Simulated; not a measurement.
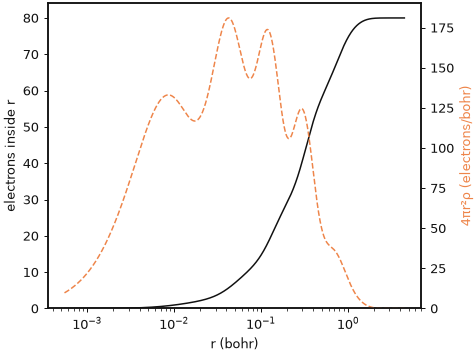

U¹²⁺ (Z = 92, 80 electrons) in the configuration [Xe] 4f14 5d10 6s2. Theory: scalar-relativistic Kohn-Sham, LB94 model potential, spin-unpolarised, spherical densities, finite nucleus (computed with the in-house radial solver).

The plot shows the number of electrons inside radius r (solid) and the radial density 4πr²ρ (dashed).

**What does the plot show?**

The count levels off at 80 electrons. Half of them lie within 0.294 bohr, 90 % within 0.885 bohr and 99 % within 1.51 bohr. The radial density has minima at 0.0173, 0.0749 and 0.209 bohr, where the count stands at 1.8, 10.9 and 30.1; these part the shells that the density resolves.

Cost: the run behind this took 10 s on one thread (processor not recorded).
